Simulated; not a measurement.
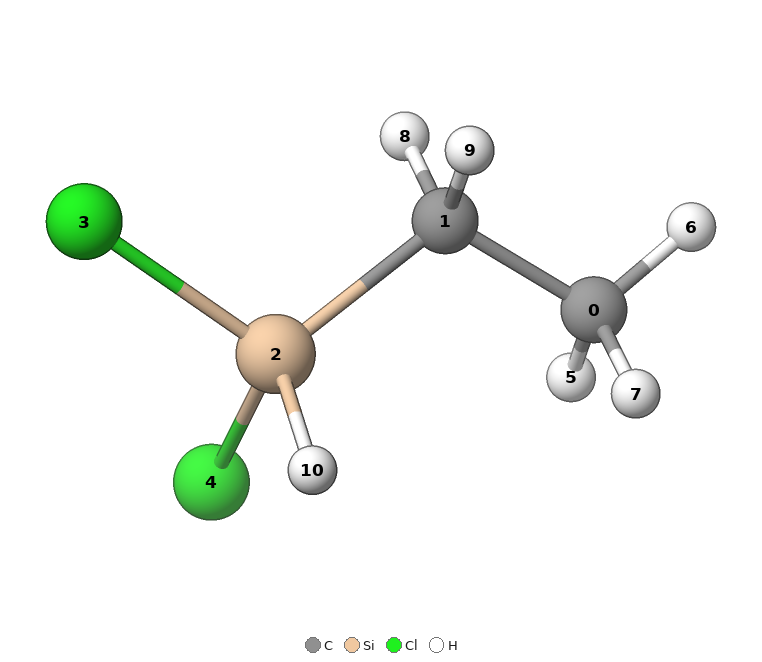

The picture shows the input geometry. Atoms are numbered from 0, in the order of the input.

Input:

```yaml
crystal:
  periodic: [false, false, false]
  atoms:
    - {symbol: C, position_ang: [0.701810, 1.139972, 0.595628]}
    - {symbol: C, position_ang: [-0.532603, 0.466208, 0.002302]}
    - {symbol: Si, position_ang: [-0.273472, -1.324511, -0.406061]}
    - {symbol: Cl, position_ang: [-1.996572, -2.120563, -1.178515]}
    - {symbol: Cl, position_ang: [1.224235, -1.514012, -1.794548]}
    - {symbol: H, position_ang: [1.539333, 1.121644, -0.104859]}
    - {symbol: H, position_ang: [0.497346, 2.184156, 0.841882]}
    - {symbol: H, position_ang: [1.028492, 0.644622, 1.513610]}
    - {symbol: H, position_ang: [-0.858114, 0.973565, -0.911638]}
    - {symbol: H, position_ang: [-1.378250, 0.513074, 0.698046]}
    - {symbol: H, position_ang: [0.113196, -2.141255, 0.764651]}
basis:
  gaussian: {orbitals: def2-SVP}
hamiltonian: {xc: {name: revPBE}}
md: {timestep: 1 fs, n_steps: 50, ensemble: nvt_nose_hoover, temperature: 500, initial_velocities: maxwell_boltzmann, seed: 861}
```

It was started with:

```sh
dft run in.yaml --threads 2 --pin off --events-out ev --progress --plain --max-ram 32768MiB --backend cpu
```

Result (its end):

```
mean field -35078.65452928 eV, -1289.1167767850 hartree, gradient 1.6e-5 eV, S^2 0.000000; 1 other end points of the search recorded, 0 dependent functions left out
the calculation of the forces begins
reference -35078.65457130 eV, -1289.1167783290 hartree; 33, 33 occupied and 79, 79 virtual orbitals, 1250 factors
md step    50: t =    50.00 fs  T =   290.0 K  F+E_penalty+E_count = -35078.65452928 eV  E_kin = 0.337409 eV  conserved = -35078.34832211 eV  (30 SCF iters)
Total energy: -35078.65457130 eV, -1289.1167783290 hartree
Atom 0 at     0.714900     1.330404     0.537441 Å, force    -0.100024     0.622719     0.623941 eV/Å
Atom 1 at    -0.497389     0.432702     0.192673 Å, force    -1.070606    -0.001218    -0.503879 eV/Å
Atom 2 at    -0.271635    -1.393471    -0.327748 Å, force     0.108298     1.537120    -0.884751 eV/Å
Atom 3 at    -1.956868    -2.099104    -1.258012 Å, force    -0.839726    -0.165126    -0.111283 eV/Å
Atom 4 at     1.173670    -1.550913    -1.825244 Å, force     0.359504     0.085724     0.113297 eV/Å
Atom 5 at     1.676006     1.132473    -0.039385 Å, force    -0.893646     0.016805     0.388992 eV/Å
Atom 6 at     0.384725     2.402733     0.346515 Å, force     0.528089    -0.697373     0.127981 eV/Å
Atom 7 at     0.908863     1.268278     1.641724 Å, force     0.298395     0.007545    -0.447087 eV/Å
Atom 8 at    -0.920707     0.872541    -0.756317 Å, force    -0.186258    -0.284724     0.385623 eV/Å
Atom 9 at    -1.367797     0.474971     0.976727 Å, force     1.296136     0.033582    -0.984401 eV/Å
Atom 10 at     0.016121    -2.260629     0.750751 Å, force     0.499838    -1.155054     1.291567 eV/Å
Dipole moment:    -0.005882     0.297919     0.345970 e Å
```

The calculation finished and met its thresholds.

The run behind this (11 atoms in its input) needed 3 min (wall time) on 2 threads (processor not recorded). The program was a development build.
